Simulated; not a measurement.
# Ga2STe bilayer (like faces together) in a perpendicular field

Aim: how the Ga2STe bilayer (like faces together) screens a field along its normal, and what the field does to its bands. A positive field points along +c.

Method: plane-wave DFT, PBEsol-D3(BJ), built-in PAW, in the first sound run; inputs show where later runs differ.

**1. Set-up**

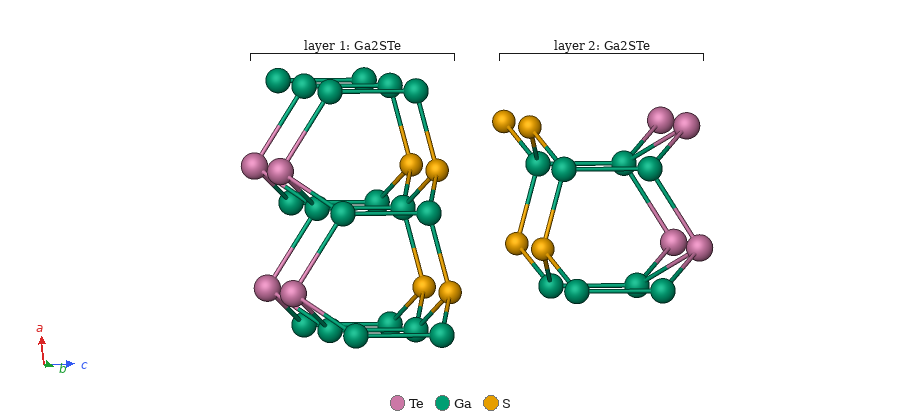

The starting structure, seen from the side, with the c axis across the page (tellurium pink, gallium teal, sulfur orange). 2×2×1 cells are drawn. Some periodic images of atoms are drawn too.

The cell holds 8 atoms: 2 Te, 4 Ga and 2 S. Its edges and angles: a = 3.845 Å, b = 3.845 Å, c = 54.801 Å, α = 90.0°, β = 90.0°, γ = 120.0°. Regions: layer 1: Ga2STe, 4 atoms (1 Te, 2 Ga and 1 S); layer 2: Ga2STe, 4 atoms (1 Te, 2 Ga and 1 S). Vacuum lies along c.

**2. Relaxation**

The starting cell is a guess, so the in-plane lattice and the atoms are relaxed first, with the slab cut off from its images along the normal.

input.yaml reads:

```yaml
crystal:
  lattice:
    - [3.8454, 0.0, 0.0]
    - [-1.9227, 3.3302140877, 0.0]
    - [0.0, 0.0, 54.801443625]
  atoms:
    - { symbol: Te, position: [0.3333333333, 0.6666666667, 0.3914130465] }
    - { symbol: Ga, position: [0.0, 0.0, 0.4171407833] }
    - { symbol: Ga, position: [0.0, 0.0, 0.4616651578] }
    - { symbol: S, position: [0.3333333333, 0.6666666667, 0.4726284583] }
    - { symbol: Te, position: [0.6666666667, 0.3333333333, 0.6085869535] }
    - { symbol: Ga, position: [0.3333333333, 0.6666666667, 0.5828592167] }
    - { symbol: Ga, position: [0.3333333333, 0.6666666667, 0.5383348422] }
    - { symbol: S, position: [0.6666666667, 0.3333333333, 0.5273715417] }
  periodic: [true, true, false]
kpoints:
  mp_grid: { grid: [12, 12, 1] }
hamiltonian:
  xc: pbesol
  dispersion: d3bj
scf:
  occupations: { method: fermi_dirac, width: 0.05 }
  convergence: { dr2_threshold: 1.0e-09 }
relax:
  f_tol: 0.004
  max_steps: 90
  cell: {}
output:
  write_potential: true
  write_density: true
  volumetric_format: npy
```

On the command line:

```console
> dft run input.yaml --threads 4 --pin off --max-ram 6144MiB --backend cpu --events-out ev --progress --plain --runs-dir out
```

Numbers of over 12 decimals in the logs are rounded to 6 here.

Log:

```text
Warning: relax.cell: scf.convergence.dr2_threshold = 1e-9 eV is looser than the 1.66780204828e-10 eV advised for a relaxation that steers and ends on the stress (1e-10 eV for each atom of the cell: 8, times the square of relax.cell.stress_2d_tol = 0.05 N/m over 21.9 Å (the atoms' height at the walk's start and 5 Å past either face), 2.283e-2 GPa, over a crystal's default 0.05). What an SCF threshold leaves in a stress goes as its square root, and in the free energy as the threshold itself, and one threshold admits the most on a small cell: [figures from the program's tests cut] Set scf.convergence.dr2_threshold to 1.66780204828e-10 eV or tighter. [rest of the remark cut]
Engine: dft, x86_64-unknown-linux-gnu
Pseudopotentials: kind: paw
Pseudopotential: Te, paw, valence charge 16, recommended cutoff 420 eV (normal), Te.paw
Pseudopotential: Ga, paw, valence charge 13, recommended cutoff 420 eV (normal), Ga.paw
Pseudopotential: S, paw, valence charge 6, recommended cutoff 420 eV (normal), S.paw
Functional definition: PBEsol
  exchange = pbesol_x
  correlation = pbesol_c
Crystal: 8 atoms, lattice volume = 701.788 Å³
Basis set: ecut = 420 eV, 13647 PW (Γ), exchange–correlation on 54×54×750 points (8 copies of the dense FFT grid, shifted against one another)
Bands: 58, of which v1, the nominal top of the filled ones, is band 48 counted from 1 (47 counted from 0)
Symmetry: 6 space group operations
Space group: P3m1 (ITA 156), of the structure as read, at distance tolerance 8.9e-5 Å
k-points: 19 of 144 (time reversal used)
Non-local potential: Te, projectors of the file, l = 0: 2, l = 1: 2, l = 2: 2, l = 3: 2
Non-local potential: Ga, projectors of the file, l = 0: 2, l = 1: 2, l = 2: 3, l = 3: 1
Non-local potential: S, projectors of the file, l = 0: 2, l = 1: 2, l = 2: 2
PAW form: soft (Blöchl's): semilocal exchange-correlation on the pseudo side does not see the compensation charge
PAW frozen core: Te, regenerated for the run's functional, and the local potential with it (the file was generated under x = pbe(κ = 0.804, μ = 0.219515), c = pbe(β = 0.066725))
PAW frozen core: Ga, regenerated for the run's functional, and the local potential with it (the file was generated under x = pbe(κ = 0.804, μ = 0.219515), c = pbe(β = 0.066725))
PAW frozen core: S, regenerated for the run's functional, and the local potential with it (the file was generated under x = pbe(κ = 0.804, μ = 0.219515), c = pbe(β = 0.066725))
PAW one-centre angular grid: Te, 590 points (default); XC on 64 Gauss nodes
PAW one-centre angular grid: Ga, 590 points (default); XC on 64 Gauss nodes
PAW one-centre angular grid: S, 110 points (default); XC on 64 Gauss nodes
Initial density: superposition of atomic densities (neutral atoms: chi_scale 0, normalization atom), corrected by the library's trained network
Initial wavefunctions: pseudopotential atomic-orbital guess
Functional: x = pbesol(κ = 0.804, μ = 0.123457), c = pbesol(β = 0.046)
SCF iter   1: F=—  HF=-30550.174327 eV  |F-HF|=—  |Δ(HF+E_count)|=         —  Δρ=1.97e-3  dr2=1.66e-1  ethr=1.77e-3  ⟨swp⟩=13.1  Hψ=6245  notcnv=0  defer=18
preconditioner: auto → Resta (q_TF=auto, 1.958 Å⁻¹)  ε∞=1.8  [insulator: Δε(μ)=0.328 eV  Ē_g=13.908 eV  σ=0.050 eV  W_gap=0.92  n_scr=88 (ndim 8)  ℏωp=12.2 eV  f_vac=0.710  D(μ)=0.04/eV (n_scr^D=0)  ε∞_Penn≈1.8  vacuum switching on, ρ_ref=1.4e-2 e/Å³]
SCF iter   2: F=—  HF=-30550.223120 eV  |F-HF|=—  |Δ(HF+E_count)|=   4.88e-2  Δρ=2.78e-3  dr2=1.42e0  ethr=1.72e-4  ⟨swp⟩=5.5  Hψ=2526  notcnv=0  defer=58
preconditioner: auto → LDOS  [metal: Δε(μ)=0.126 eV  Ē_g=13.945 eV  σ=0.050 eV  W_gap=0.47  n_scr=88 (ndim 8)  ℏωp=12.2 eV  f_vac=0.710  D(μ)=0.98/eV (n_scr^D=8)  β→1.0]
SCF iter   3: F=—  HF=-30550.166515 eV  |F-HF|=—  |Δ(HF+E_count)|=   5.66e-2  Δρ=1.28e-3  dr2=8.88e-2  ethr=1.72e-4  ⟨swp⟩=4.2  Hψ=1752  notcnv=0  defer=64
SCF iter   4: F=—  HF=-30550.154620 eV  |F-HF|=—  |Δ(HF+E_count)|=   1.19e-2  Δρ=3.70e-4  dr2=1.36e-2  ethr=9.25e-5  ⟨swp⟩=3.1  Hψ=1702  notcnv=0  defer=66
SCF iter   5: F=—  HF=-30550.153091 eV  |F-HF|=—  |Δ(HF+E_count)|=   1.53e-3  Δρ=1.76e-4  dr2=5.50e-3  ethr=1.41e-5  ⟨swp⟩=2.9  Hψ=1515  notcnv=0  defer=66
SCF iter   6: F=—  HF=-30550.152798 eV  |F-HF|=—  |Δ(HF+E_count)|=   2.93e-4  Δρ=8.85e-5  dr2=1.13e-3  ethr=5.73e-6  ⟨swp⟩=1.9  Hψ=1298  notcnv=0  defer=66
SCF iter   7: F=—  HF=-30550.152693 eV  |F-HF|=—  |Δ(HF+E_count)|=   1.05e-4  Δρ=5.10e-5  dr2=2.83e-4  ethr=1.18e-6  ⟨swp⟩=2.7  Hψ=1555  notcnv=0  defer=66
SCF iter   8: F=—  HF=-30550.152669 eV  |F-HF|=—  |Δ(HF+E_count)|=   2.40e-5  Δρ=1.87e-5  dr2=3.90e-6  ethr=2.95e-7  ⟨swp⟩=2.4  Hψ=1288  notcnv=0  defer=66
SCF iter   9: F=—  HF=-30550.152629 eV  |F-HF|=—  |Δ(HF+E_count)|=   3.97e-5  Δρ=9.34e-6  dr2=9.27e-7  ethr=4.06e-9  ⟨swp⟩=3.1  Hψ=2271  notcnv=0  defer=66
SCF iter  10: F=—  HF=-30550.152629 eV  |F-HF|=—  |Δ(HF+E_count)|=   1.68e-7  Δρ=4.24e-6  dr2=3.37e-7  ethr=9.66e-10  ⟨swp⟩=2.8  Hψ=2053  notcnv=0  defer=66
SCF iter  11: F=—  HF=-30550.152629 eV  |F-HF|=—  |Δ(HF+E_count)|=   6.15e-8  Δρ=1.29e-6  dr2=9.21e-8  ethr=3.51e-10  ⟨swp⟩=2.3  Hψ=1653  notcnv=0  defer=66
SCF iter  12: F=—  HF=-30550.152629 eV  |F-HF|=—  |Δ(HF+E_count)|=   6.08e-9  Δρ=5.21e-7  dr2=3.33e-9  ethr=9.59e-11  ⟨swp⟩=2.5  Hψ=1441  notcnv=0  defer=66
SCF iter  13: F=—  HF=-30550.152629 eV  |F-HF|=—  |Δ(HF+E_count)|=   2.26e-9  Δρ=2.12e-7  dr2=1.90e-9  ethr=1.04e-12  ⟨swp⟩=11.4  Hψ=8459  notcnv=0
SCF iter  14: F=-30550.152629 eV  HF=-30550.152629 eV  |F-HF|=5.31e-10  |Δ(HF+E_count)|=  5.24e-10  Δρ=8.67e-8  dr2=9.31e-11  ethr=1.04e-12  ⟨swp⟩=7.7  Hψ=7121  notcnv=0
SCF 1 converged in 14 iterations: F = -30550.152629 eV  dr2 = 9.31e-11
  greatest PAW one-centre occupation: 0.998 electrons in one spin orbital (limit 2), on the Te atom at site 4 (counted from 0), in its partial waves of l = 2
relax step   1: F+E_penalty+E_count = -30550.15262908 eV  Δ(F+E_penalty+E_count) = +0.000e0 eV  max|allowed force component| = 1.488e0 eV/Å  Δτ_max = 0.0000 Å  P = +3.352 N/m  Ω = 701.788 Å³  fix = [c, alpha, beta]  reactions: c +0.000 N/m  (14 SCF iters, accepted)
Crystal: 8 atoms, lattice volume = 696.683 Å³
Basis set: ecut = 420 eV, 13587 PW (Γ), exchange–correlation on 54×54×750 points (8 copies of the dense FFT grid, shifted against one another)
Initial density: handed on by an earlier stage of this run
Initial wavefunctions: those handed on with the density
iter 1 solved again at ethr=3.67e-4 eV; its pass at ethr=3.10e-3 eV (dr2=3.53e-1 eV) is discarded
[...]
relax step   3: F+E_penalty+E_count = -30550.70833040 eV  Δ(F+E_penalty+E_count) = -7.815e-2 eV  max|allowed force component| = 5.362e-1 eV/Å  Δτ_max = 0.1903 Å  P = +0.013 N/m  Ω = 677.914 Å³  energy of the carried Pulay correction = +1.296e-3 eV  fix = [c, alpha, beta]  reactions: c +0.000 N/m  (13 SCF iters, accepted)
[...]
relax step   4: F+E_penalty+E_count = -30550.74112323 eV  Δ(F+E_penalty+E_count) = -3.279e-2 eV  max|allowed force component| = 8.261e-2 eV/Å  Δτ_max = 0.1939 Å  P = -0.729 N/m  Ω = 685.452 Å³  energy of the carried Pulay correction = +8.822e-4 eV  fix = [c, alpha, beta]  reactions: c -0.000 N/m  (14 SCF iters, accepted)
[...]
relax step   5: F+E_penalty+E_count = -30550.74700557 eV  Δ(F+E_penalty+E_count) = -5.882e-3 eV  max|allowed force component| = 4.348e-2 eV/Å  Δτ_max = 0.0683 Å  P = -0.280 N/m  Ω = 683.238 Å³  energy of the carried Pulay correction = +1.003e-3 eV  fix = [c, alpha, beta]  reactions: c -0.000 N/m  (12 SCF iters, accepted)
[...]
relax step   6: F+E_penalty+E_count = -30550.74779320 eV  Δ(F+E_penalty+E_count) = -7.876e-4 eV  max|allowed force component| = 2.285e-2 eV/Å  Δτ_max = 0.0112 Å  P = -0.038 N/m  Ω = 681.079 Å³  energy of the carried Pulay correction = +1.122e-3 eV  fix = [c, alpha, beta]  reactions: c -0.000 N/m  (10 SCF iters, accepted)
[...]
relax step   7: F+E_penalty+E_count = -30550.74786839 eV  Δ(F+E_penalty+E_count) = -7.519e-5 eV  max|allowed force component| = 2.314e-3 eV/Å  Δτ_max = 0.0034 Å  P = -0.013 N/m  Ω = 681.052 Å³  energy of the carried Pulay correction = +1.123e-3 eV  fix = [c, alpha, beta]  reactions: c -0.000 N/m  (8 SCF iters, accepted)
Initial wavefunctions: pseudopotential atomic-orbital guess (no wavefunctions were taken with the density)
iter 1 solved again at ethr=4.32e-7 eV; its pass at ethr=3.10e-3 eV (dr2=4.14e-4 eV) is discarded
SCF iter   1: F=—  HF=-30550.746771 eV  |F-HF|=—  |Δ(HF+E_count)|=         —  Δρ=1.62e-5  dr2=4.99e-7  ethr=4.32e-7  ⟨swp⟩=5.0  Hψ=10745  notcnv=0
eigensolver tolerance schedule: the retry pair's looser diagonalisation over-reported the residual by 829.86 of it (diagonalisation noise at 0.13 of the residual, at the tolerance the schedule requests for it); recorded, not acted on — ethr = c·dr2/N_el stays at c = 1.0e-1
preconditioner: auto → Resta (q_TF=auto, 1.968 Å⁻¹)  ε∞=1.8  [insulator: Δε(μ)=0.805 eV  Ē_g=13.874 eV  σ=0.050 eV  W_gap=1.00  n_scr=76 (ndim 8)  ℏωp=12.4 eV  f_vac=0.703  D(μ)=0.00/eV (n_scr^D=0)  ε∞_Penn≈1.8  vacuum switching on, ρ_ref=1.4e-2 e/Å³]
SCF iter   2: F=—  HF=-30550.746780 eV  |F-HF|=—  |Δ(HF+E_count)|=   8.78e-6  Δρ=1.28e-5  dr2=4.51e-7  ethr=5.20e-10  ⟨swp⟩=4.4  Hψ=3156  notcnv=0
SCF iter   3: F=—  HF=-30550.746780 eV  |F-HF|=—  |Δ(HF+E_count)|=   1.00e-7  Δρ=2.38e-6  dr2=1.27e-7  ethr=4.70e-10  ⟨swp⟩=2.0  Hψ=1795  notcnv=0
SCF iter   4: F=—  HF=-30550.746780 eV  |F-HF|=—  |Δ(HF+E_count)|=   2.83e-8  Δρ=1.50e-6  dr2=2.23e-7  ethr=1.32e-10  ⟨swp⟩=3.0  Hψ=2363  notcnv=0
SCF iter   5: F=—  HF=-30550.746780 eV  |F-HF|=—  |Δ(HF+E_count)|=   2.34e-8  Δρ=4.71e-7  dr2=2.06e-9  ethr=1.32e-10  ⟨swp⟩=1.8  Hψ=1204  notcnv=0
SCF iter   6: F=-30550.746780 eV  HF=-30550.746780 eV  |F-HF|=1.96e-10  |Δ(HF+E_count)|=  1.60e-10  Δρ=2.40e-7  dr2=3.49e-10  ethr=1.04e-12  ⟨swp⟩=14.9  Hψ=8792  notcnv=0
SCF 8 converged in 6 iterations: F = -30550.746780 eV  dr2 = 3.49e-10
relax step   8: F+E_penalty+E_count = -30550.74677978 eV  Δ(F+E_penalty+E_count) = +1.089e-3 eV  max|allowed force component| = 2.304e-3 eV/Å  Δτ_max = 0.0000 Å  P = -0.014 N/m  Ω = 681.052 Å³  fix = [c, alpha, beta]  reactions: c -0.000 N/m  stress off target by 1.42e-2 N/m on what of the cell is left free  SCF on the basis re-selected at this cell (its energy is not comparable with the rows above)  (6 SCF iters)
basis re-selected at this cell: Δ(F+E_penalty+E_count) = +1.089e-3 eV, ΔP = -0.001 N/m vs the last step (what re-selecting the basis moved, of the pressure what is left beyond the Pulay correction that the steps carried, after the strain that the cell walked since its last selection, with what the two solves' SCF thresholds leave and, on support functions, any second-order correction that the steps lacked; it is no m [...]
WARN: The output density's exchange-correlation potential varies sharply where the density is thin. Do not read a vacuum level from v_tot or v_xc, or from such a field of the output density. On a cell that repeats whose density bears no net charge and no dipole along the vacuum's axis use v_es (v_loc + v_h of the components); under efield.dipole_correction with no amplitude use v_es + v_field, which holds any externa [...]
SCF converged after 6 iterations
Free energy (F): -30550.746780 eV
Harris-Foulkes:  -30550.746780 eV  (|F-HF|=1.96e-10)
Internal energy: -30550.746764 eV  (E = F + TS)
E sigma→0 (E₀):  -30550.746772 eV
Entropy (-TS):   -0.000016 eV (-0.002 meV/atom)
Fermi energy:    -4.227911 eV
--- Per-component energies (eV) ---
  E_band       = -1982.051033
  E_kinetic    = 1038.709479
  E_local      = -580523.694107  (includes V_loc(G=0)·N_el)
  E_nonlocal   = 1144.826649
  E_hartree    = 289693.340501
  E_xc         = -713.175283
  E_vxc        = -615.473386  (∫ρ·V_xc dr)
  E_paw        = -18134.395501  (= ΣΔE_a)
  E_vpaw       = -2413.100698  (= ΣTr[D̂ρ^β])
  E_aug_tail   = -0.000817  (compensation charges beyond the density's cutoff)
  E_ewald      = 276941.243343
  E_disp       = -1.926468  (pairwise vdW)
  E_core_change = 4.325440  (= ΣΔE_core)
  E_smearing   = -0.000016  (= −TS)
  E_closure    = -0.000000  (closes the sum)
  Σ components = -30550.746780   (vs F -30550.746780, Δ=0.00e0)
--- Forces (eV/Å), atoms counted from 1 ---
  atom   1  Te     0.00000000     0.00000000     0.00061845
  atom   2  Ga    -0.00000000    -0.00000000    -0.00199843
  atom   3  Ga     0.00000000    -0.00000000     0.00116423
  atom   4  S      0.00000000     0.00000000    -0.00197273
  atom   5  Te    -0.00000000     0.00000000    -0.00062355
  atom   6  Ga     0.00000000     0.00000000     0.00230376
  atom   7  Ga     0.00000000    -0.00000000    -0.00166717
  atom   8  S      0.00000000     0.00000000     0.00217680
  max |Σ_I F_I| component: 1.35e-6 eV/Å
--- 2D stress c σ (N/m, compression-positive) ---
       -0.014189       0.000000      -0.000000
        0.000000      -0.014189       0.000000
       -0.000000       0.000000      -0.000000
  P = ½ c Tr σ = -0.0142 N/m
--- Band table (eV; the first three rows and the last of 19) ---
  k-point 0: bands = [... 44 lower, -4.6606, -4.6606, -4.6231, -4.6231, -3.8177, -3.6331, -1.6226, -1.5618, ... 6 higher]
  k-point 1: bands = [... 44 lower, -5.3791, -5.0210, -4.8367, -4.7991, -3.4373, -3.3160, -1.4788, -1.4106, ... 6 higher]
  k-point 2: bands = [... 44 lower, -5.7423, -5.2441, -5.2383, -5.2065, -2.9073, -2.8536, -2.0549, -1.9650, ... 6 higher]
  k-point 18: bands = [... 44 lower, -7.1530, -7.0551, -6.7114, -6.6642, -3.1828, -3.1476, -2.3415, -2.2797, ... 6 higher]
  the weakly bound empty levels are not read free of the cell's end (no_gap_told)
--- Relaxed structure (7 steps of the walk, 7 accepted, 1 SCFs on fresh bases) ---
  F+E_penalty+E_count = -30550.74677978 eV   max|allowed force component| = 2.304e-3 eV/Å   (the final SCF, on the basis selected at the relaxed cell)
  cell:  # Å, volume = 681.0522 Å³
    - [3.788165, 0, 0]
    - [-1.894083, 3.280647, 0]
    - [0, 0, 54.801443625]
  atoms:
    - { symbol: Te, position: [0.333333, 0.666667, 0.387993] }
    - { symbol: Ga, position: [-1.9699620445246304e-17, -3.477331162391377e-17, 0.413213] }
    - { symbol: Ga, position: [-1.9859758322383313e-17, -3.5093587378187786e-17, 0.457212] }
    - { symbol: S, position: [0.333333, 0.666667, 0.474819] }
    - { symbol: Te, position: [0.666667, 0.333333, 0.612009] }
    - { symbol: Ga, position: [0.333333, 0.666667, 0.586784] }
    - { symbol: Ga, position: [0.333333, 0.666667, 0.542773] }
    - { symbol: S, position: [0.666667, 0.333333, 0.525197] }
```

It took 4 min on 4 threads of Intel Xeon Platinum 8259CL at 2.50GHz (Skylake/Cascade Lake), shared host; peak memory 1.7 GiB; 15 min of CPU time.

Relaxation path:

```csv
step,energy less that of the first step (eV),largest force component (eV/Å),volume (Å³)
1,0.0000,1.4883,701.79
2,-0.4776,0.6794,696.68
3,-0.5557,0.5362,677.91
4,-0.5885,0.0826,685.45
5,-0.5944,0.0435,683.24
6,-0.5952,0.0229,681.08
7,-0.5952,0.0023,681.05
8*,-0.5942,0.0023,681.05
```

Relaxation steps marked * repeat the geometry before them on a plane-wave basis chosen anew for their cell, so energy and pressure can jump there.

Forces are held to the 6 operations that the run works with; a distortion that breaks them can't arise in this run.

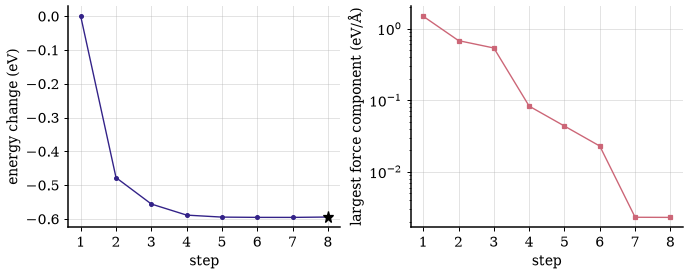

Energy and largest force along the relaxation. Stars mark steps on a basis chosen anew.

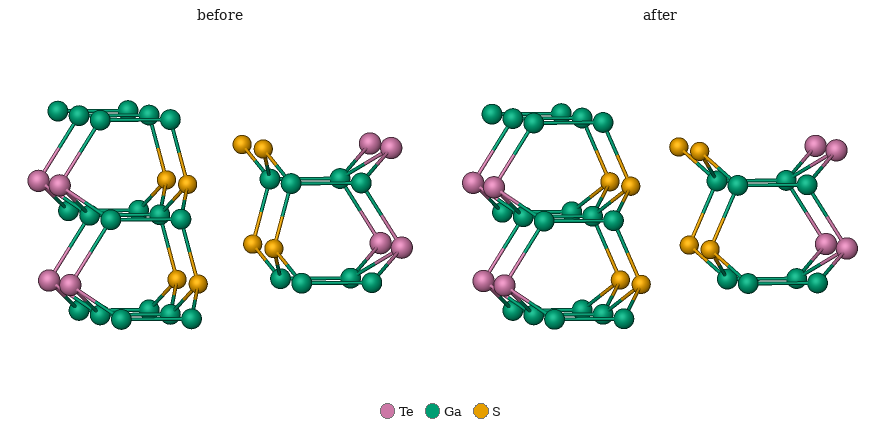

The structure before and after the relaxation, drawn at the same scale.

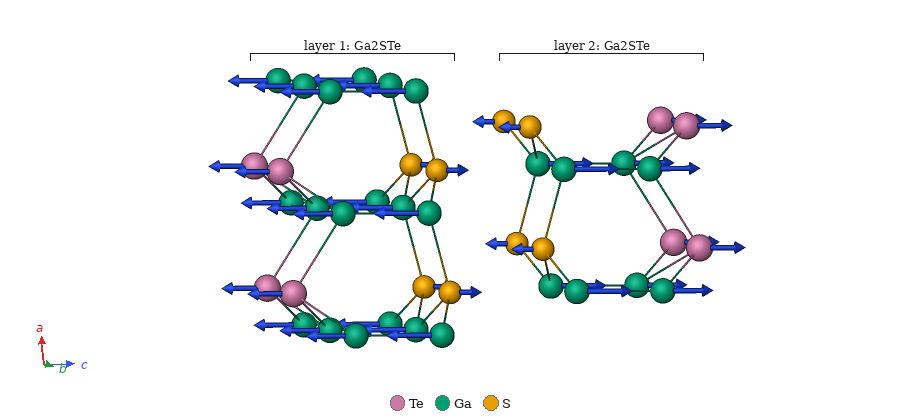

Displacements in the relaxation, exaggerated, measured against the changing cell; the longest in the cell stands for 0.24 Å. 2×2×1 cells are drawn. Some periodic images of atoms are drawn too.

```csv
cell as run,before,after,change
a (Å),3.845,3.788,-1.5 %
b (Å),3.845,3.788,-1.5 %
```

The atoms that moved most (Å, along periodic axes as changes of fractional coordinates times the final cell, across vacuum about the mean position):

```csv
atom,dx,dy,dz,length
Ga3,0.000,0.000,-0.244,0.244
Ga7,0.000,0.000,0.243,0.243
Ga2,0.000,0.000,-0.215,0.215
Ga6,0.000,0.000,0.215,0.215
Te5,0.000,0.000,0.188,0.188
Te1,0.000,0.000,-0.187,0.187
S4,0.000,0.000,0.120,0.120
S8,0.000,0.000,-0.119,0.119
```

The lattice constant a goes from 3.845 to 3.788 Å.

(Part 1 of 3 ends here.)

[Logs are printed without paths, hosts, clocks, repeated set-up lines and the standing remarks that a program may print on its own settings, such as how far it seeks lower states.]

[Hosts, paths, dates, database ids (printed as entryN), source tags and the programs' standing remarks are cut or masked in the printed files.]

[Maps of the electrostatic potential energy from the program leave out the sawtooth potential of an applied field or a dipole correction, so their vacuum need not be flat; planar profiles and work functions include it.]
